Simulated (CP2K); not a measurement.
# Isoxazole: bond lengths and angles

Isoxazole (C₃H₃NO), its geometry optimised with PBE in CP2K. Hydrogen atoms carry no label.

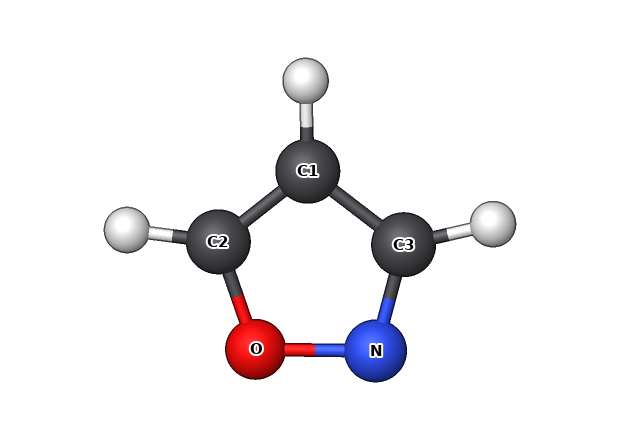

All atoms other than hydrogen lie in one plane, to within 0.01 Å. Among the bonds without hydrogen the shortest is an N–C bond with 1.321 Å, the longest a C–C bond with 1.424 Å.

| bond | length (Å) |
| --- | --- |
| C1–C2 | 1.364 |
| C1–C3 | 1.424 |
| C2–O | 1.355 |
| O–N | 1.416 |
| N–C3 | 1.321 |

| angle | degrees |
| --- | --- |
| C2–C1–C3 | 103.3 |
| C1–C2–O | 110.4 |
| C2–O–N | 108.8 |
| O–N–C3 | 104.6 |
| C1–C3–N | 112.8 |

Run time: 2.4 min on 2 threads of Arm Neoverse V1, shared host (CP2K, relaxation, PBE, C3H3NO, 8 atoms, basis TZV2P-MOLOPT).
